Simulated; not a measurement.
# Is Cu-Os-Cu stack of (100) layers a stable metal?

Question: is the lattice of Cu-Os-Cu stack of (100) layers stable, and if so, what are its coupling constant and resistivity?

Main program and level: unnamed code; DFT PBE, scalar-relativistic, plane waves, PAW; PAW set soft_1.

## (1) Starting point

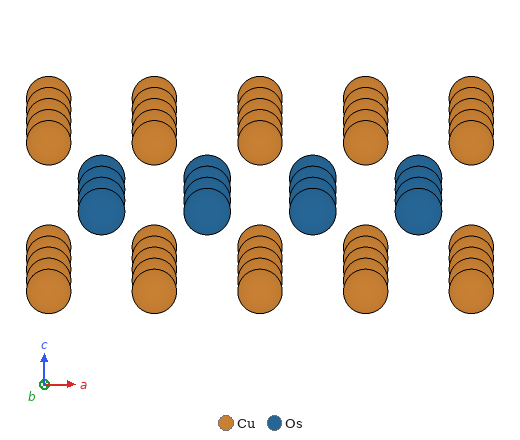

The starting structure, seen nearly edge on (copper orange, osmium blue). 4×4×1 cells are drawn. Some periodic images of atoms are drawn too.

The cell holds 3 atoms: 2 Cu and 1 Os. Cell: a = 2.709 Å, b = 2.709 Å, c = 14.832 Å, α = 90.0°, β = 90.0°, γ = 90.0°. Vacuum lies along c.

Coordinates:

```cif
data_structure
_symmetry_space_group_name_H-M 'P 1'
_symmetry_Int_Tables_number 1
_cell_length_a 2.7095
_cell_length_b 2.7095
_cell_length_c 14.8318
_cell_angle_alpha 90.000
_cell_angle_beta 90.000
_cell_angle_gamma 90.000
_cell_volume 108.88
loop_
_atom_site_label
_atom_site_type_symbol
_atom_site_fract_x
_atom_site_fract_y
_atom_site_fract_z
_atom_site_occupancy
Cu1 Cu 0.00000 0.00000 0.37083 1
Os2 Os 0.50000 0.50000 0.50000 1
Cu3 Cu 0.00000 0.00000 0.62917 1
```

## (2) Rough relaxation

Large forces or a large pressure at the start call for a first relaxation with loose thresholds.

Input file input.yaml:

```yaml
crystal:
  lattice:
    - [2.70946, 0.0, 0.0]
    - [0.0, 2.70946, 0.0]
    - [0.0, 0.0, 14.83176]
  atoms:
    - { symbol: Cu, position: [0.0, 0.0, 0.37082588] }
    - { symbol: Os, position: [0.5, 0.5, 0.5] }
    - { symbol: Cu, position: [0.0, 0.0, 0.62917412] }
  periodic: [true, true, false]
kpoints:
  mp_grid: { grid: [8, 8, 1] }
hamiltonian:
  xc: pbe
  pseudopotentials: { kind: paw, paw: { folder: soft_1 } }
scf:
  occupations: { method: gaussian, width: 0.1 }
output:
  forces: true
  stress: true
  eigenvalues: true
relax:
  adjacent_minimum: "off"
  f_tol: 0.05
  max_steps: 80
  cell: { stress_2d_tol: 0.02 }
```

Launch:

```sh
$ dft run input.yaml --threads 4 --pin off --max-ram 12288MiB --backend cpu --events-out ev --progress --plain --runs-dir out
```

Numbers of over 12 decimals in the logs are rounded to 6 here.

Log:

```text
Warning: crystal.periodic: the lattice vector that does not repeat stood 0.000° off the slab's normal, 14.832 Å along it as the deck builds it. The run solves the slab on a vector along the normal, 31.464 Å long, with every atom where it was (on the deck's vector they left 11.00 Å outside them, and the widest stretch free of ions among them is 1.92 Å). A fractional position that the run reports is one of the run's ce [...]
The last accepted step is kept in <dir> (removed where the run ends without a failure and the disk answers)
crystal.periodic: the lattice vector that does not repeat stood 0.000° off the slab's normal, 14.832 Å along it as the deck builds it. The run solves the slab on a vector along the normal, 31.464 Å long, with every atom where it was (on the deck's vector they left 11.00 Å outside them, and the widest stretch free of ions among them is 1.92 Å). A fractional position that the run reports is one of the run's cell, which [...]
Engine: dft, aarch64-unknown-linux-gnu
Pseudopotentials: kind: paw
Pseudopotential: Cu, paw, valence charge 19, recommended cutoff 420 eV (normal), soft_1/Cu.paw
Pseudopotential: Os, paw, valence charge 16, recommended cutoff 420 eV (normal), soft_1/Os.paw
Functional definition: PBE
  parameter kappa = 0.804
  parameter beta = 0.066725
  exchange = pbe_x(kappa = kappa, mu = beta*pi^2/3)
  correlation = pbe_c(beta = beta)
Crystal: 3 atoms, lattice volume = 230.979 Å³
Basis set: ecut = 420 eV, 4597 PW (Γ), exchange–correlation on 40×40×432 points (8 copies of the dense FFT grid, shifted against one another)
Bands: 33, of which v1, the nominal top of the filled ones, is band 27 counted from 1 (26 counted from 0)
Symmetry: 16 space group operations
Space group: P4/mmm (ITA 123), of the structure as read, at distance tolerance 6.1e-5 Å
k-points: 15 of 64
Non-local potential: Cu, projectors of the file, l = 0: 3, l = 1: 2, l = 2: 3, l = 3: 1
Non-local potential: Os, projectors of the file, l = 0: 3, l = 1: 2, l = 2: 2, l = 3: 1
PAW form: soft (Blöchl's): semilocal exchange-correlation on the pseudo side does not see the compensation charge
PAW one-centre angular grid: Cu, 590 points (default); XC on 64 Gauss nodes
PAW one-centre angular grid: Os, 590 points (default); XC on 64 Gauss nodes
Initial density: superposition of atomic densities (neutral atoms: chi_scale 0, normalization atom)
Initial wavefunctions: pseudopotential atomic-orbital guess
Functional: x = pbe(κ = 0.804, μ = 0.219515), c = pbe(β = 0.066725)
SCF iter   1: F=—  HF=-24638.036860 eV  |F-HF|=—  |Δ(HF+E_count)|=         —  Δρ=1.64e-1  dr2=7.17e1  ethr=3.10e-3  ⟨swp⟩=13.3  Hψ=3473  notcnv=0
preconditioner: auto → LDOS  [metal: Δε(μ)=0.026 eV  Ē_g=5.827 eV  σ=0.100 eV  W_gap=0.14  n_scr=20 (ndim 8)  ℏωp=13.4 eV  f_vac=0.763  D(μ)=11.44/eV (n_scr^D=104)  β→1.0]
SCF iter   2: F=—  HF=-24636.189141 eV  |F-HF|=—  |Δ(HF+E_count)|=    1.85e0  Δρ=6.61e-2  dr2=2.52e1  ethr=3.10e-3  ⟨swp⟩=4.0  Hψ=1425  notcnv=0  defer=9
SCF iter   3: F=—  HF=-24635.152588 eV  |F-HF|=—  |Δ(HF+E_count)|=    1.04e0  Δρ=1.06e-1  dr2=3.02e1  ethr=3.10e-3  ⟨swp⟩=3.1  Hψ=1389  notcnv=0  defer=13
SCF iter   4: F=—  HF=-24633.395935 eV  |F-HF|=—  |Δ(HF+E_count)|=    1.76e0  Δρ=2.07e-2  dr2=1.57e0  ethr=3.10e-3  ⟨swp⟩=2.7  Hψ=970  notcnv=0  defer=11
SCF iter   5: F=—  HF=-24633.666271 eV  |F-HF|=—  |Δ(HF+E_count)|=   2.70e-1  Δρ=1.22e-2  dr2=5.63e-1  ethr=2.90e-3  ⟨swp⟩=3.1  Hψ=895  notcnv=0  defer=14
SCF iter   6: F=—  HF=-24633.672340 eV  |F-HF|=—  |Δ(HF+E_count)|=   6.07e-3  Δρ=5.20e-3  dr2=2.85e-2  ethr=1.04e-3  ⟨swp⟩=2.9  Hψ=762  notcnv=0  defer=14
SCF iter   7: F=—  HF=-24633.752843 eV  |F-HF|=—  |Δ(HF+E_count)|=   8.05e-2  Δρ=1.08e-3  dr2=1.19e-3  ethr=5.28e-5  ⟨swp⟩=3.6  Hψ=1185  notcnv=0  defer=14
SCF iter   8: F=—  HF=-24633.753871 eV  |F-HF|=—  |Δ(HF+E_count)|=   1.03e-3  Δρ=6.03e-4  dr2=1.43e-3  ethr=2.21e-6  ⟨swp⟩=3.1  Hψ=1150  notcnv=0  defer=14
SCF iter   9: F=—  HF=-24633.753672 eV  |F-HF|=—  |Δ(HF+E_count)|=   1.99e-4  Δρ=2.58e-4  dr2=1.29e-4  ethr=2.21e-6  ⟨swp⟩=3.1  Hψ=995  notcnv=0  defer=14
SCF iter  10: F=—  HF=-24633.753659 eV  |F-HF|=—  |Δ(HF+E_count)|=   1.31e-5  Δρ=1.26e-4  dr2=3.01e-5  ethr=2.38e-7  ⟨swp⟩=2.5  Hψ=704  notcnv=0  defer=14
SCF iter  11: F=—  HF=-24633.753697 eV  |F-HF|=—  |Δ(HF+E_count)|=   3.81e-5  Δρ=1.47e-5  dr2=1.40e-6  ethr=5.58e-8  ⟨swp⟩=3.2  Hψ=910  notcnv=0  defer=14
iter 12 did not close the SCF: its close was put off until two iterations running show no level that it waits for move by more than its bar (scf_convergence_deferred on its scf_iter line)
SCF iter  12: F=-24633.753697 eV  HF=-24633.753697 eV  |F-HF|=1.54e-7  |Δ(HF+E_count)|=   1.20e-7  Δρ=4.57e-6  dr2=2.44e-8  ethr=1.85e-10  ⟨swp⟩=16.9  Hψ=3703  notcnv=0
iter 13 did not close the SCF: its close was put off until two iterations running show no level that it waits for move by more than its bar (scf_convergence_deferred on its scf_iter line)
SCF iter  13: F=-24633.753697 eV  HF=-24633.753697 eV  |F-HF|=6.83e-9  |Δ(HF+E_count)|=   1.88e-7  Δρ=5.02e-7  dr2=3.94e-10  ethr=4.51e-11  ⟨swp⟩=5.8  Hψ=2152  notcnv=0
SCF iter  14: F=-24633.753697 eV  HF=-24633.753697 eV  |F-HF|=1.77e-9  |Δ(HF+E_count)|=   5.56e-9  Δρ=1.26e-7  dr2=3.21e-11  ethr=1.00e-12  ⟨swp⟩=3.9  Hψ=1730  notcnv=0
SCF 1 converged in 14 iterations: F = -24633.753697 eV  dr2 = 3.21e-11
  greatest PAW one-centre occupation: 1.000 electrons in one spin orbital (limit 2), on the Os atom at site 1 (counted from 0), in its partial waves of l = 0
relax step   1: F+E_penalty+E_count = -24633.75369708 eV  Δ(F+E_penalty+E_count) = +0.000e0 eV  max|allowed force component| = 8.274e-1 eV/Å  Δτ_max = 0.0000 Å  P = -11.249 N/m  Ω = 230.979 Å³  fix = [c, alpha, beta]  reactions: c +0.000 N/m  (14 SCF iters, dr2 threshold 1.00e-7 eV, accepted)
Crystal: 3 atoms, lattice volume = 211.321 Å³
Basis set: ecut = 420 eV, 4181 PW (Γ), exchange–correlation on 40×40×432 points (8 copies of the dense FFT grid, shifted against one another)
Initial density: handed on by an earlier stage of this run
Initial wavefunctions: those handed on with the density
SCF iter   1: F=—  HF=-24634.180464 eV  |F-HF|=—  |Δ(HF+E_count)|=         —  Δρ=3.23e-2  dr2=1.77e0  ethr=3.10e-3  ⟨swp⟩=11.1  Hψ=2798  notcnv=0
preconditioner: auto → LDOS  [insulator: Δε(μ)=0.212 eV  Ē_g=6.856 eV  σ=0.100 eV  W_gap=0.75  n_scr=20 (ndim 8)  ℏωp=14.0 eV  f_vac=0.770  D(μ)=1.41/eV (n_scr^D=10)  ε∞_Penn≈5.2  β→1.0]
SCF iter   2: F=—  HF=-24634.554614 eV  |F-HF|=—  |Δ(HF+E_count)|=   3.74e-1  Δρ=4.79e-2  dr2=2.85e0  ethr=3.10e-3  ⟨swp⟩=3.5  Hψ=1336  notcnv=0  defer=20
[...]
SCF iter   8: F=—  HF=-24634.028197 eV  |F-HF|=—  |Δ(HF+E_count)|=   6.27e-7  Δρ=1.68e-5  dr2=4.00e-7  ethr=3.32e-9  ⟨swp⟩=1.3  Hψ=480  notcnv=0
SCF iter   9: F=-24634.028197 eV  HF=-24634.028197 eV  |F-HF|=2.23e-9  |Δ(HF+E_count)|=   1.87e-8  Δρ=3.05e-6  dr2=2.06e-8  ethr=5.56e-10  ⟨swp⟩=9.6  Hψ=2132  notcnv=0
SCF 3 converged in 9 iterations: F = -24634.028197 eV  dr2 = 2.06e-8
relax step   3: F+E_penalty+E_count = -24634.02819698 eV  Δ(F+E_penalty+E_count) = -4.507e-2 eV  max|allowed force component| = 1.287e-2 eV/Å  Δτ_max = 0.0676 Å  P = -1.489 N/m  Ω = 213.625 Å³  energy of the carried Pulay correction = +2.273e-3 eV  fix = [c, alpha, beta]  reactions: c +0.000 N/m  (9 SCF iters, dr2 threshold 3.00e-7 eV, accepted)
[...]
relax step   4: F+E_penalty+E_count = -24634.03425581 eV  Δ(F+E_penalty+E_count) = -6.059e-3 eV  max|allowed force component| = 2.303e-2 eV/Å  Δτ_max = 0.0158 Å  P = -0.561 N/m  Ω = 211.088 Å³  energy of the carried Pulay correction = +2.620e-3 eV  fix = [c, alpha, beta]  reactions: c +0.000 N/m  (7 SCF iters, dr2 threshold 3.00e-7 eV, accepted)
[...]
relax step   5: F+E_penalty+E_count = -24634.03622894 eV  Δ(F+E_penalty+E_count) = -1.973e-3 eV  max|allowed force component| = 1.260e-2 eV/Å  Δτ_max = 0.0160 Å  P = -0.085 N/m  Ω = 209.236 Å³  energy of the carried Pulay correction = +2.876e-3 eV  fix = [c, alpha, beta]  reactions: c +0.000 N/m  (7 SCF iters, dr2 threshold 3.00e-7 eV, accepted)
[...]
relax step   6: F+E_penalty+E_count = -24634.03646895 eV  Δ(F+E_penalty+E_count) = -2.400e-4 eV  max|allowed force component| = 4.316e-3 eV/Å  Δτ_max = 0.0066 Å  P = +0.008 N/m  Ω = 208.627 Å³  energy of the carried Pulay correction = +2.960e-3 eV  fix = [c, alpha, beta]  reactions: c +0.000 N/m  (9 SCF iters, dr2 threshold 9.41e-9 eV, accepted)
Basis set: ecut = 420 eV, 4109 PW (Γ), exchange–correlation on 36×36×432 points (8 copies of the dense FFT grid, shifted against one another)
Initial wavefunctions: pseudopotential atomic-orbital guess (no wavefunctions were taken with the density)
iter 1 solved again at ethr=5.88e-6 eV; its pass at ethr=3.10e-3 eV (dr2=3.18e-3 eV) is discarded
SCF iter   1: F=—  HF=-24634.033016 eV  |F-HF|=—  |Δ(HF+E_count)|=         —  Δρ=1.26e-4  dr2=9.06e-6  ethr=5.88e-6  ⟨swp⟩=4.7  Hψ=5223  notcnv=0
eigensolver tolerance schedule: the retry pair's looser diagonalisation over-reported the residual by 349.70 of it (diagonalisation noise at 1.99 of the residual, at the tolerance the schedule requests for it); recorded, not acted on — ethr = c·dr2/N_el stays at c = 1.0e-1
preconditioner: auto → LDOS  [metal: Δε(μ)=0.075 eV  Ē_g=6.997 eV  σ=0.100 eV  W_gap=0.37  n_scr=20 (ndim 8)  ℏωp=14.1 eV  f_vac=0.764  D(μ)=2.55/eV (n_scr^D=14)  β→1.0]
SCF iter   2: F=—  HF=-24634.033142 eV  |F-HF|=—  |Δ(HF+E_count)|=   1.27e-4  Δρ=7.70e-4  dr2=9.19e-4  ethr=1.68e-8  ⟨swp⟩=5.1  Hψ=1711  notcnv=0
SCF iter   3: F=—  HF=-24634.033111 eV  |F-HF|=—  |Δ(HF+E_count)|=   3.14e-5  Δρ=7.88e-4  dr2=7.56e-4  ethr=1.68e-8  ⟨swp⟩=4.7  Hψ=1485  notcnv=0
SCF iter   4: F=—  HF=-24634.033011 eV  |F-HF|=—  |Δ(HF+E_count)|=   1.00e-4  Δρ=1.43e-4  dr2=2.39e-5  ethr=1.68e-8  ⟨swp⟩=4.0  Hψ=1293  notcnv=0
SCF iter   5: F=—  HF=-24634.033023 eV  |F-HF|=—  |Δ(HF+E_count)|=   1.19e-5  Δρ=3.76e-5  dr2=2.39e-6  ethr=1.68e-8  ⟨swp⟩=3.1  Hψ=925  notcnv=0
SCF iter   6: F=—  HF=-24634.033146 eV  |F-HF|=—  |Δ(HF+E_count)|=   1.24e-4  Δρ=3.48e-6  dr2=1.96e-8  ethr=4.43e-9  ⟨swp⟩=3.2  Hψ=1058  notcnv=0
SCF iter   7: F=—  HF=-24634.033146 eV  |F-HF|=—  |Δ(HF+E_count)|=   1.55e-7  Δρ=7.65e-7  dr2=1.76e-9  ethr=3.64e-11  ⟨swp⟩=3.9  Hψ=1201  notcnv=0
SCF iter   8: F=—  HF=-24634.033146 eV  |F-HF|=—  |Δ(HF+E_count)|=   1.02e-8  Δρ=2.95e-7  dr2=1.97e-10  ethr=3.26e-12  ⟨swp⟩=3.3  Hψ=1021  notcnv=0
SCF iter   9: F=—  HF=-24634.033146 eV  |F-HF|=—  |Δ(HF+E_count)|=   2.72e-9  Δρ=1.57e-7  dr2=3.05e-11  ethr=1.00e-12  ⟨swp⟩=3.2  Hψ=915  notcnv=0
SCF iter  10: F=—  HF=-24634.033146 eV  |F-HF|=—  |Δ(HF+E_count)|=  4.37e-11  Δρ=3.55e-8  dr2=2.63e-12  ethr=1.00e-12  ⟨swp⟩=1.4  Hψ=568  notcnv=0
SCF iter  11: F=-24634.033146 eV  HF=-24634.033146 eV  |F-HF|=3.06e-10  |Δ(HF+E_count)|=  1.75e-10  Δρ=2.07e-8  dr2=9.87e-13  ethr=1.00e-12  ⟨swp⟩=13.7  Hψ=3386  notcnv=0
SCF 7 converged in 11 iterations: F = -24634.033146 eV  dr2 = 9.87e-13
relax step   7: F+E_penalty+E_count = -24634.03314624 eV  Δ(F+E_penalty+E_count) = +3.323e-3 eV  max|allowed force component| = 4.706e-3 eV/Å  Δτ_max = 0.0000 Å  P = +0.017 N/m  Ω = 208.627 Å³  fix = [c, alpha, beta]  reactions: c +0.000 N/m  stress off target by 1.71e-2 N/m on what of the cell is left free  SCF on the basis re-selected at this cell (its energy is not comparable with the rows above)  (11 SCF iters)
basis re-selected at this cell: Δ(F+E_penalty+E_count) = +3.323e-3 eV, ΔP = +0.009 N/m vs the last step (what re-selecting the basis moved, of the pressure what is left beyond the Pulay correction that the steps carried, after the strain that the cell walked since its last selection, with what the two solves' SCF thresholds leave and, on support functions, any second-order correction that the steps lacked; it is no measure of the basis error at this ecutwfc). The dense FFT grid was sized anew with the basis: this SCF ran on 18×18×216 points, the steps before it on 20×20×216, so part of this shift can come from that change (see relax.cell in the input reference). [rest of the remark cut]
SCF converged after 11 iterations
Free energy (F): -24634.033146 eV
Harris-Foulkes:  -24634.033146 eV  (|F-HF|=3.06e-10)
Internal energy: -24634.020412 eV  (E = F + TS)
E sigma→0 (E₀):  -24634.026779 eV
Entropy (-TS):   -0.012734 eV (-4.245 meV/atom)
Fermi energy:    -4.685198 eV
--- Per-component energies (eV) ---
  E_band       = -2075.206613
  E_kinetic    = 1012.387482
  E_local      = -248269.405840  (includes V_loc(G=0)·N_el)
  E_nonlocal   = 1981.535348
  E_hartree    = 122678.848001
  E_xc         = -368.830980
  E_vxc        = -420.257331  (∫ρ·V_xc dr)
  E_paw        = -12679.891547  (= ΣΔE_a)
  E_vpaw       = -1737.164797  (= ΣTr[D̂ρ^β])
  E_aug_tail   = 0.002345  (compensation charges beyond the density's cutoff)
  E_ewald      = 111011.334779
  E_smearing   = -0.012734  (= −TS)
  E_closure    = -0.000000  (closes the sum)
  Σ components = -24634.033146   (vs F -24634.033146, Δ=0.00e0)
--- Forces (eV/Å), atoms counted from 1 ---
  atom   1  Cu     0.00000000     0.00000000    -0.00470574
  atom   2  Os     0.00000000     0.00000000     0.00000000
  atom   3  Cu     0.00000000     0.00000000     0.00470574
  max |Σ_I F_I| component: 1.26e-29 eV/Å
--- 2D stress c σ (N/m, compression-positive) ---
        0.017054       0.000000       0.000000
        0.000000       0.017054       0.000000
        0.000000       0.000000       0.000000
  P = ½ c Tr σ = 0.0171 N/m
--- Band table (eV; the first three rows and the last of 15) ---
  k-point 0: bands = [... 23 lower, -6.7747, -6.4623, -6.4392, -5.1226, -4.0048, -4.0048, -3.7182, -2.4665, ... 2 higher]
  k-point 1: bands = [... 23 lower, -6.7041, -6.5455, -6.5394, -5.1396, -4.6180, -3.9338, -3.0044, -2.3393, ... 2 higher]
  k-point 2: bands = [... 23 lower, -6.7370, -6.7173, -6.2656, -5.5937, -4.0568, -3.7787, -3.4992, -0.8612, ... 2 higher]
  k-point 14: bands = [... 23 lower, -6.0085, -6.0082, -4.1424, -1.1526, -1.1526, -0.1411, 2.5644, 2.5644, ... 2 higher]
--- Relaxed structure (6 steps of the walk, 6 accepted, 1 SCFs on fresh bases) ---
  F+E_penalty+E_count = -24634.03314624 eV   max|allowed force component| = 4.706e-3 eV/Å   (the final SCF, on the basis selected at the relaxed cell)
  cell:  # Å, volume = 208.6274 Å³
    - [2.575029, 0, 0.0]
    - [0, 2.575029, 0.0]
    - [0.0, 0.0, 31.463518]
  atoms:
    - { symbol: Cu, position: [0, 0, 0.174936] }
    - { symbol: Os, position: [0.5, 0.5, 0.235698] }
    - { symbol: Cu, position: [0, 0, 0.296460] }
```

Run time: 15 s. Hardware: 4 threads of Arm Neoverse V2, shared host; peak memory 0.58 GiB.

Step by step:

| step | energy less that of the first step (eV) | largest force component (eV/Å) | volume (Å³) |
| --- | --- | --- | --- |
| 1 | 0.0000 | 0.8274 | 230.98 |
| 2 | -0.2294 | 0.6229 | 211.32 |
| 3 | -0.2745 | 0.0129 | 213.63 |
| 4 | -0.2806 | 0.0230 | 211.09 |
| 5 | -0.2825 | 0.0126 | 209.24 |
| 6 | -0.2828 | 0.0043 | 208.63 |
| 7* | -0.2794 | 0.0047 | 208.63 |

Relaxation steps marked * repeat the geometry before them on a plane-wave basis chosen anew for their cell, so energy and pressure can jump there.

Forces are held to the 16 operations that the run works with; a distortion that breaks them can't arise in this run.

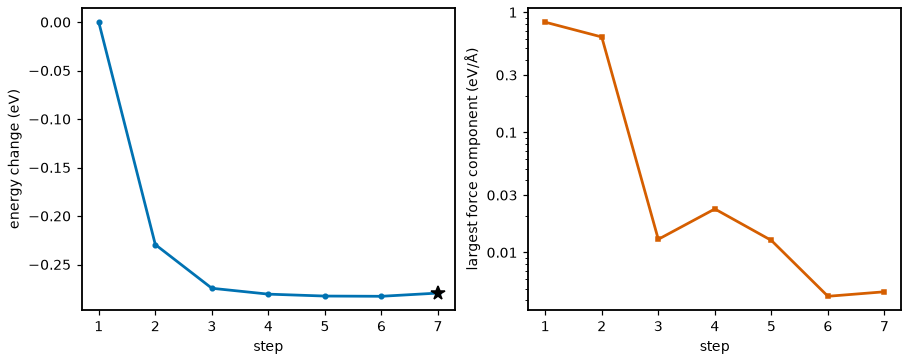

Energy and largest force along the relaxation. Stars mark steps on a basis chosen anew.

| cell as run | before | after | change |
| --- | --- | --- | --- |
| a (Å) | 2.709 | 2.575 | -5.0 % |
| b (Å) | 2.709 | 2.575 | -5.0 % |

Final coordinates:

```cif
data_structure
_symmetry_space_group_name_H-M 'P 1'
_symmetry_Int_Tables_number 1
_cell_length_a 2.5750
_cell_length_b 2.5750
_cell_length_c 31.4635
_cell_angle_alpha 90.000
_cell_angle_beta 90.000
_cell_angle_gamma 90.000
_cell_volume 208.63
loop_
_atom_site_label
_atom_site_type_symbol
_atom_site_fract_x
_atom_site_fract_y
_atom_site_fract_z
_atom_site_occupancy
Cu1 Cu 0.00000 0.00000 0.17494 1
Os2 Os 0.50000 0.50000 0.23570 1
Cu3 Cu 0.00000 0.00000 0.29646 1
```

Numbers from this step:

```
metallic on mesh  : yes
gap on the k-mesh : 0 eV
```

The relaxation ends with a largest force component of 0.0047 eV/Å.

## (3) Relaxation

Lattice constant and positions set the bands and the force constants, so the cell is relaxed first.

input.yaml, the sections that differ from step 2:

```yaml
crystal:
  lattice:
    - [2.5750286617, 0.0, 0.0]
    - [0.0, 2.5750286617, 0.0]
    - [0.0, 0.0, 31.4635181842]
  atoms:
    - { symbol: Cu, position: [0.0, 0.0, 0.1749359277] }
    - { symbol: Os, position: [0.5, 0.5, 0.2356977359] }
    - { symbol: Cu, position: [0.0, 0.0, 0.2964595441] }
  periodic: [true, true, false]
kpoints:
  mp_grid: { grid: [12, 12, 1] }
relax:
  adjacent_minimum: "off"
  f_tol: 0.005
  max_steps: 80
  cell: { stress_2d_tol: 0.02 }
# hamiltonian, scf, output: as in step 2
```

Log:

```text
[the first part of the log is left out]
  E_vxc        = -420.132209  (∫ρ·V_xc dr)
  E_paw        = -12679.777708  (= ΣΔE_a)
  E_vpaw       = -1736.911773  (= ΣTr[D̂ρ^β])
  E_aug_tail   = 0.002393  (compensation charges beyond the density's cutoff)
  E_ewald      = 111521.254435
  E_smearing   = -0.016371  (= −TS)
  E_closure    = 0.000000  (closes the sum)
  Σ components = -24633.942022   (vs F -24633.942022, Δ=0.00e0)
--- Forces (eV/Å), atoms counted from 1 ---
  atom   1  Cu    -0.00000000     0.00000000     0.00028301
[...]
-0.001968      -0.000000       0.000000
       -0.000000      -0.001968      -0.000000
        0.000000      -0.000000      -0.000000
  P = ½ c Tr σ = -0.0020 N/m
--- Band table (eV; the first three rows and the last of 28) ---
[...]
--- Relaxed structure (4 steps of the walk, 4 accepted, 1 SCFs on fresh bases) ---
[...]
cell:  # Å, volume = 206.9569 Å³
    - [2.564698, 0, 0]
    - [0, 2.564698, 0]
    - [0, 0, 31.4635181842]
  atoms:
    - { symbol: Cu, position: [0, 0, 0.174175] }
    - { symbol: Os, position: [0.5, 0.5, 0.235698] }
    - { symbol: Cu, position: [0, 0, 0.297220] }
```

Run time: 17 s. Hardware: 4 threads; peak memory 0.62 GiB.

Relaxation path:

| step | energy less that of the first step (eV) | largest force component (eV/Å) | volume (Å³) |
| --- | --- | --- | --- |
| 1 | 0.0000 | 0.0605 | 208.63 |
| 2 | -0.0009 | 0.0184 | 208.31 |
| 3 | -0.0018 | 0.0016 | 206.79 |
| 4 | -0.0017 | 0.0003 | 206.96 |
| 5 | -0.0015 | 0.0003 | 206.96 |

The log counts 1 steps on a newly chosen plane-wave basis, not all of them marked here; energy and pressure can jump at such steps.

| cell as run | before | after | change |
| --- | --- | --- | --- |
| a (Å) | 2.575 | 2.565 | -0.4 % |
| b (Å) | 2.575 | 2.565 | -0.4 % |

The atoms that moved most (Å, along periodic axes as changes of fractional coordinates times the final cell, across vacuum about the mean position):

| atom | dx | dy | dz | length |
| --- | --- | --- | --- | --- |
| Cu1 | 0.000 | 0.000 | -0.024 | 0.024 |
| Cu3 | 0.000 | 0.000 | 0.024 | 0.024 |

Final coordinates:

```xyz
3
Lattice="2.5647 0.0000 0.0000 0.0000 2.5647 0.0000 0.0000 0.0000 31.4635" Properties=species:S:1:pos:R:3
Cu    0.0000    0.0000    5.4802
Os    1.2823    1.2823    7.4159
Cu    0.0000    0.0000    9.3516
```

The relaxation ends with a largest force component of 2.8e-4 eV/Å.

[end of part 1 of 3]

[Logs are printed without paths, hosts, clocks, repeated set-up lines and the standing remarks that a program may print on its own settings, such as how far it seeks lower states.]

[Hosts, paths, dates, database ids (printed as entryN), source tags and the programs' standing remarks are cut or masked in the printed files.]
